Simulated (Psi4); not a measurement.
## Run report: CH₈BN, interaction calculation (part 1 of 3)

System: CH₈BN.
Method: B97-D3(BJ)/cc-pVTZ, RKS (Psi4 1.11).

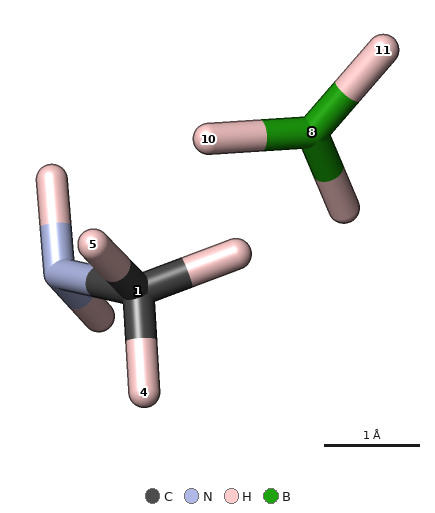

Figure 1. The input geometry (stick view, seen at a tilt; atoms are numbered from 1 in the order of the input). Bond lengths as drawn: B–H 1.19 Å, C–H 1.09 to 1.10 Å, C–N 1.45 Å and H–N 1.01 Å.

**The input (calc.dat)**
```
memory 1600 mb

molecule mol {
  0 1
  C     -0.473800    -0.138390    -0.281490
  N      0.801600     0.390910     0.170510
  H     -0.984400    -0.806390     0.427510
  H     -0.327200    -0.690690    -1.212490
  H     -1.150500     0.689310    -0.505490
  H      1.448000    -0.360590     0.373510
  H      0.686300     0.915810     1.027910
  --
  0 1
  B     -3.279560    -0.417510     0.793740
  H     -2.463670    -1.284690     0.711730
  H     -3.192140     0.551480     0.102470
  H     -4.182980    -0.519470     1.566880
  symmetry c1
  no_reorient
  no_com
}


E = energy("b97-d3bj/cc-pVTZ", bsse_type=['cp', 'nocp'])
```

Launch command:
```bash
psi4 -i calc.dat -o calc.out -n 1
```

**The program's output**
```
Psi4 1.11 release

  //>>>>>>>>>>>>>>>>>>>>>>>>>>>>>>>>>>>//
  //   ManyBody Setup: N-Body Levels 2 //
  //<<<<<<<<<<<<<<<<<<<<<<<<<<<<<<<<<<<//

    Model chemistry "(auto)" (§A):          5
        Number of 1-body computations:      4 (nocp: 2, cp: 2, vmfc_compute: 0)
        Number of 2-body computations:      1 (nocp: 1, cp: 1, vmfc_compute: 0)

    -----------------------------------------------------------------------
                               Psi4 1.11 release

    h
    h
    h

    -----------------------------------------------------------------------

    Memory:     1.5 GiB
    Threads:    1
                ecpint, einsums, f̶o̶r̶t̶e̶, gauxc, gcp, g̶d̶m̶a̶, geometric, g̶p̶u̶_̶d̶f̶c̶c̶,
                i̶n̶t̶e̶g̶r̶a̶t̶o̶r̶x̶x̶, i̶p̶i̶, libefp, m̶d̶i̶, m̶p̶2̶d̶, m̶r̶c̶c̶, ooo,
                o̶p̶e̶n̶f̶e̶r̶m̶i̶o̶n̶p̶s̶i̶4̶, pcmsolver, p̶s̶i̶4̶f̶o̶c̶k̶c̶i̶, p̶s̶i̶x̶a̶s̶,
                p̶y̶e̶i̶n̶s̶u̶m̶s̶, r̶e̶s̶p̶, s̶i̶m̶i̶n̶t̶, s̶n̶s̶m̶p̶2̶,
                v̶2̶r̶d̶m̶_̶c̶a̶s̶s̶c̶f̶

   => Loading Basis Set <=

    Name: CC-PVTZ
    Role: ORBITAL
    Keyword: BASIS

   => B97-D3BJ: Empirical Dispersion <=

        s6 =       1.000000
        s8 =       2.260900
        a1 =       0.554500
        a2 =       3.229700

         ---------------------------------------------------------
                                   SCF
                              RKS Reference
                        1 Threads,   1525 MiB Core
         ---------------------------------------------------------

  ==> Geometry <==

    Molecular point group: c1
    Full point group: C1

    Geometry (in Bohr), charge = 0, multiplicity = 1:

       Center              X                  Y                   Z               Mass
    ------------   -----------------  -----------------  -----------------  -----------------
         C           -0.895352238242    -0.261519198502    -0.531939007055    12.000000000000
         N            1.514804462167     0.738712839703     0.322217201652    14.003074004430
         H           -1.860246397901    -1.523856250308     0.807876815894     1.007825032230
         H           -0.618318388250    -1.305214937592    -2.291274029856     1.007825032230
         H           -2.174129907339     1.302607115539    -0.955237659158     1.007825032230
         H            2.736323429663    -0.681416343579     0.705831605120     1.007825032230
         H            1.296919039902     1.730630082955     1.942468381619     1.007825032230

  Running in c1 symmetry.

  Rotational constants: A =      3.24003  B =      0.72464  C =      0.70756 [cm^-1]
  Rotational constants: A =  97133.53047  B =  21724.08442  C =  21212.07989 [MHz]
  Nuclear repulsion =   42.140878598199535

  Charge       = 0
  Multiplicity = 1
  Electrons    = 18
  Nalpha       = 9
  Nbeta        = 9

  ==> Algorithm <==

  SCF Algorithm Type is DF.
  DIIS enabled.
  MOM disabled.
  Fractional occupation disabled.
  Guess Type is SAD.
  Energy threshold   = 1.00e-06
  Density threshold  = 1.00e-06
  Integral threshold = 1.00e-12

  ==> Primary Basis <==

  Basis Set: CC-PVTZ
    Blend: CC-PVTZ
    Number of shells: 50
    Number of basis functions: 130
    Number of Cartesian functions: 145
    Spherical Harmonics?: true
    Max angular momentum: 3

  ==> DFT Potential <==

   => LibXC <=

    Version 7.1.2

   => Composite Functional: B97-D3BJ <=

    B97-D3BJ GGA Exchange-Correlation Functional

    Deriv               =              1
    GGA                 =           TRUE
    Meta                =          FALSE

    Exchange Hybrid     =          FALSE
    MP2 Hybrid          =          FALSE

   => Exchange-Correlation Functionals <=

    1.0000       Becke 97-D

   => LibXC Density Thresholds  <==

    XC_GGA_XC_B97_D:  1.00E-14

   => Molecular Quadrature <=

    Radial Scheme          =       TREUTLER
    Pruning Scheme         =           NONE
    Nuclear Scheme         =       TREUTLER

    Blocking Scheme        =         OCTREE
    BS radius alpha        =              1
    Pruning alpha          =              1
    Radial Points          =             75
    Spherical Points       =            302
    Total Points           =         152141
    Total Blocks           =           1184
    Max Points             =            256
    Max Functions          =            130
    Weights Tolerance      =       1.00E-15

   => Loading Basis Set <=

    Name: (CC-PVTZ AUX)
    Role: JKFIT
    Keyword: DF_BASIS_SCF

  ==> Integral Setup <==

  DFHelper Memory: AOs need 0.043 GiB; user supplied 0.590 GiB.
  SCF_SUBTYPE=INCORE selected. In-core MEM_DF algorithm will be used.
  Using in-core AOs.

  ==> MemDFJK: Density-Fitted J/K Matrices <==

    J tasked:                   Yes
    K tasked:                    No
    wK tasked:                   No
    Memory [MiB]:               604
    Algorithm:                 Core
    Schwarz Cutoff:           1E-12
    Mask sparsity (%):       0.0000
    Fitting Condition:        1E-10

   => Auxiliary Basis Set <=

  Basis Set: (CC-PVTZ AUX)
    Blend: CC-PVTZ-JKFIT
    Number of shells: 100
    Number of basis functions: 308
    Number of Cartesian functions: 367
    Spherical Harmonics?: true
    Max angular momentum: 4

  Cached 100.0% of DFT collocation blocks in 0.527 [GiB].

  Minimum eigenvalue in the overlap matrix is 1.3993317357E-03.
  Reciprocal condition number of the overlap matrix is 1.9642652800E-04.
    Using symmetric orthogonalization.

  ==> Pre-Iterations <==

  SCF Guess: Superposition of Atomic Densities via on-the-fly atomic UHF (no occupation information).

   -------------------------
    Irrep   Nso     Nmo
   -------------------------
     A        130     130
   -------------------------
    Total     130     130
   -------------------------

  ==> Iterations <==

                           Total Energy        Delta E     RMS |[F,P]|

   @DF-RKS iter SAD:   -95.35550938546892   -9.53555e+01   0.00000e+00
   @DF-RKS iter   1:   -95.41741596560495   -6.19066e-02   7.39705e-03 DIIS/ADIIS
   @DF-RKS iter   2:   -94.64140640697856    7.76010e-01   1.15473e-02 DIIS/ADIIS
   @DF-RKS iter   3:   -95.83123849576597   -1.18983e+00   9.80111e-04 DIIS/ADIIS
   @DF-RKS iter   4:   -95.83410223725861   -2.86374e-03   8.04240e-04 DIIS/ADIIS
   @DF-RKS iter   5:   -95.83870361858054   -4.60138e-03   1.24568e-04 DIIS/ADIIS
   @DF-RKS iter   6:   -95.83881763958898   -1.14021e-04   2.01053e-05 DIIS
   @DF-RKS iter   7:   -95.83882060949888   -2.96991e-06   2.34178e-06 DIIS
   @DF-RKS iter   8:   -95.83882065220244   -4.27036e-08   8.50472e-07 DIIS
  Energy and wave function converged.

  ==> Post-Iterations <==

   Electrons on quadrature grid:
      Ntotal   =   18.0000187856 ; deviation = 1.879e-05

    Orbital Energies [Eh]
    ---------------------

    Doubly Occupied:

       1A    -13.968131     2A     -9.912939     3A     -0.798592
       4A     -0.594076     5A     -0.438330     6A     -0.391399
       7A     -0.355273     8A     -0.321119     9A     -0.191325

    Virtual:

      10A      0.022419    11A      0.060178    12A      0.079153
      13A      0.101207    14A      0.116639    15A      0.166714
      16A      0.256274    17A      0.264410    18A      0.292829
      19A      0.319084    20A      0.376331    21A      0.422458
      22A      0.430703    23A      0.436329    24A      0.436792
      25A      0.502680    26A      0.514238    27A      0.531309
      28A      0.557998    29A      0.579200    30A      0.717277
      31A      0.799364    32A      0.827069    33A      0.833140
      34A      0.919725    35A      0.934281    36A      0.966591
      37A      0.993782    38A      1.066194    39A      1.119915
      40A      1.128661    41A      1.154428    42A      1.186233
      43A      1.230195    44A      1.269580    45A      1.287568
      46A      1.340503    47A      1.345096    48A      1.447886
      49A      1.500312    50A      1.573757    51A      1.589326
      52A      1.710864    53A      1.730124    54A      2.096824
      55A      2.099914    56A      2.240103    57A      2.374557
      58A      2.423316    59A      2.457103    60A      2.642429
      61A      2.671393    62A      2.695280    63A      2.726811
      64A      2.784604    65A      2.801264    66A      2.844105
      67A      2.886864    68A      2.903531    69A      2.915553
      70A      2.980296    71A      3.070422    72A      3.178577
      73A      3.218693    74A      3.238539    75A      3.248687
      76A      3.292625    77A      3.299473    78A      3.334859
      79A      3.338349    80A      3.359587    81A      3.419722
      82A      3.425408    83A      3.507421    84A      3.567299
      85A      3.606304    86A      3.610043    87A      3.716702
      88A      3.770285    89A      3.793949    90A      3.796445
      91A      3.836911    92A      3.849576    93A      3.874925
      94A      3.951057    95A      4.036167    96A      4.038261
      97A      4.057993    98A      4.166428    99A      4.210050
     100A      4.250797   101A      4.273179   102A      4.332550
     103A      4.370292   104A      4.470722   105A      4.509394
     106A      4.697774   107A      4.745644   108A      4.830048
     109A      4.855217   110A      4.905888   111A      4.936895
     112A      4.984235   113A      5.065438   114A      5.113245
     115A      5.197723   116A      5.233374   117A      5.286718
     118A      5.323232   119A      5.442909   120A      5.604994
     121A      5.666137   122A      5.667399   123A      5.774439
     124A      5.812245   125A      5.949126   126A      6.032668
     127A      6.044086   128A      6.721054   129A     12.192592
     130A     13.080702

    Final Occupation by Irrep:
              A
    DOCC [     9 ]
    NA   [     9 ]
    NB   [     9 ]

  @DF-RKS Final Energy:   -95.83882065220244

   => Energetics <=

    Nuclear Repulsion Energy =             42.1408785981995351
    One-Electron Energy =                -211.9260613938623976
    Two-Electron Energy =                  88.1211122940208043
    DFT Exchange-Correlation Energy =     -14.1660426206557268
    Empirical Dispersion Energy =          -0.0087075299046446
    VV10 Nonlocal Energy =                  0.0000000000000000
    Total Energy =                        -95.8388206522024433

Computation Completed

Properties will be evaluated at   0.000000,   0.000000,   0.000000 [a0]

Properties computed using the SCF density matrix

 Multipole Moments:

 ------------------------------------------------------------------------------------
     Multipole            Electronic (a.u.)      Nuclear  (a.u.)        Total (a.u.)
 ------------------------------------------------------------------------------------

 L = 1.  Multiply by 2.5417464519 to convert [e a0] to [Debye]
 Dipole X            :         -4.7342140            4.6120656           -0.1221484
 Dipole Y            :         -3.3894815            3.1246244           -0.2648572
 Dipole Z            :          1.1008804           -0.7264485            0.3744319
 Magnitude           :                                                    0.4746249

 ------------------------------------------------------------------------------------

	total time  =          4 seconds =       0.07 minutes

    Psi4 run time: 0:00:04.65

    -----------------------------------------------------------------------
                               Psi4 1.11 release

    h
    h
    h

    -----------------------------------------------------------------------

    Memory:     1.5 GiB
    Threads:    1
                ecpint, einsums, f̶o̶r̶t̶e̶, gauxc, gcp, g̶d̶m̶a̶, geometric, g̶p̶u̶_̶d̶f̶c̶c̶,
                i̶n̶t̶e̶g̶r̶a̶t̶o̶r̶x̶x̶, i̶p̶i̶, libefp, m̶d̶i̶, m̶p̶2̶d̶, m̶r̶c̶c̶, ooo,
                o̶p̶e̶n̶f̶e̶r̶m̶i̶o̶n̶p̶s̶i̶4̶, pcmsolver, p̶s̶i̶4̶f̶o̶c̶k̶c̶i̶, p̶s̶i̶x̶a̶s̶,
                p̶y̶e̶i̶n̶s̶u̶m̶s̶, r̶e̶s̶p̶, s̶i̶m̶i̶n̶t̶, s̶n̶s̶m̶p̶2̶,
                v̶2̶r̶d̶m̶_̶c̶a̶s̶s̶c̶f̶

  ==> Geometry <==

    Molecular point group: c1
    Full point group: C1

    Geometry (in Bohr), charge = 0, multiplicity = 1:

       Center              X                  Y                   Z               Mass
    ------------   -----------------  -----------------  -----------------  -----------------
         B           -6.197470212007    -0.788979554640     1.499951214821    11.009305360000
         H           -4.655661563507    -2.427712256114     1.344974775272     1.007825032230
         H           -6.032270354119     1.042146163668     0.193640236076     1.007825032230
         H           -7.904686588268    -0.981656030392     2.960974071457     1.007825032230

  Running in c1 symmetry.

  Rotational constants: A =      6.65476  B =      0.10256  C =      0.10146 [cm^-1]
  Rotational constants: A = 199504.73974  B =   3074.63069  C =   3041.80682 [MHz]
  Nuclear repulsion =    7.418854389309022

  Charge       = 0
  Multiplicity = 1
  Electrons    = 8
  Nalpha       = 4
  Nbeta        = 4

  ==> Primary Basis <==

  Basis Set: CC-PVTZ
    Blend: CC-PVTZ
    Number of shells: 28
    Number of basis functions: 72
    Number of Cartesian functions: 80
    Spherical Harmonics?: true
    Max angular momentum: 3

   => Molecular Quadrature <=

    Radial Scheme          =       TREUTLER
    Pruning Scheme         =           NONE
    Nuclear Scheme         =       TREUTLER

    Blocking Scheme        =         OCTREE
    BS radius alpha        =              1
    Pruning alpha          =              1
    Radial Points          =             75
    Spherical Points       =            302
    Total Points           =          88034
    Total Blocks           =            712
    Max Points             =            256
    Max Functions          =             72
    Weights Tolerance      =       1.00E-15

  ==> Integral Setup <==

  DFHelper Memory: AOs need 0.008 GiB; user supplied 0.938 GiB.
  SCF_SUBTYPE=INCORE selected. In-core MEM_DF algorithm will be used.
  Using in-core AOs.

  ==> MemDFJK: Density-Fitted J/K Matrices <==

    J tasked:                   Yes
    K tasked:                    No
    wK tasked:                   No
    Memory [MiB]:               960
    Algorithm:                 Core
    Schwarz Cutoff:           1E-12
    Mask sparsity (%):       0.0000
    Fitting Condition:        1E-10

   => Auxiliary Basis Set <=

  Basis Set: (CC-PVTZ AUX)
    Blend: CC-PVTZ-JKFIT
    Number of shells: 55
    Number of basis functions: 169
    Number of Cartesian functions: 201
    Spherical Harmonics?: true
    Max angular momentum: 4

  Cached 100.0% of DFT collocation blocks in 0.179 [GiB].

  Minimum eigenvalue in the overlap matrix is 2.2323332869E-03.
  Reciprocal condition number of the overlap matrix is 4.0774722319E-04.
    Using symmetric orthogonalization.

  ==> Pre-Iterations <==

  SCF Guess: Superposition of Atomic Densities via on-the-fly atomic UHF (no occupation information).

   -------------------------
    Irrep   Nso     Nmo
   -------------------------
     A         72      72
   -------------------------
    Total      72      72
   -------------------------

  ==> Iterations <==

                           Total Energy        Delta E     RMS |[F,P]|

   @DF-RKS iter SAD:   -26.10337678981315   -2.61034e+01   0.00000e+00
   @DF-RKS iter   1:   -26.52325455355858   -4.19878e-01   4.60070e-03 DIIS/ADIIS
   @DF-RKS iter   2:   -26.55115049425132   -2.78959e-02   3.64989e-03 DIIS/ADIIS
   @DF-RKS iter   3:   -26.60380844317272   -5.26579e-02   2.84243e-04 DIIS/ADIIS
   @DF-RKS iter   4:   -26.60410382414011   -2.95381e-04   2.81178e-05 DIIS
   @DF-RKS iter   5:   -26.60410628885285   -2.46471e-06   1.74135e-06 DIIS
   @DF-RKS iter   6:   -26.60410629777303   -8.92017e-09   1.73268e-07 DIIS
  Energy and wave function converged.

  ==> Post-Iterations <==

   Electrons on quadrature grid:
      Ntotal   =    7.9999996782 ; deviation = -3.218e-07

    Final Occupation by Irrep:
              A
    DOCC [     4 ]
    NA   [     4 ]
    NB   [     4 ]

  @DF-RKS Final Energy:   -26.60410629777303

   => Energetics <=

    Nuclear Repulsion Energy =              7.4188543893090220
    One-Electron Energy =                 -49.0735533094351339
    Two-Electron Energy =                  20.1752499600335327
    DFT Exchange-Correlation Energy =      -5.1219109345871976
    Empirical Dispersion Energy =          -0.0027464030932555
    VV10 Nonlocal Energy =                  0.0000000000000000
    Total Energy =                        -26.6041062977730292

Computation Completed

Properties will be evaluated at   0.000000,   0.000000,   0.000000 [a0]

Properties computed using the SCF density matrix

 Multipole Moments:

 ------------------------------------------------------------------------------------
     Multipole            Electronic (a.u.)      Nuclear  (a.u.)        Total (a.u.)
 ------------------------------------------------------------------------------------

 L = 1.  Multiply by 2.5417464519 to convert [e a0] to [Debye]
 Dipole X            :         49.5799869          -49.5799696            0.0000174
 Dipole Y            :          6.3121492           -6.3121199            0.0000293
 Dipole Z            :        -11.9992907           11.9993452            0.0000544
 Magnitude           :                                                    0.0000642

 ------------------------------------------------------------------------------------

	total time  =          1 seconds =       0.02 minutes

    Psi4 run time: 0:00:01.13
```

Run time: the Psi4 run behind this (11 atoms in its input) took 39 s of wall time on one thread of Intel Xeon 6975P-C (Granite Rapids). The host was shared with other jobs, which can slow a run.
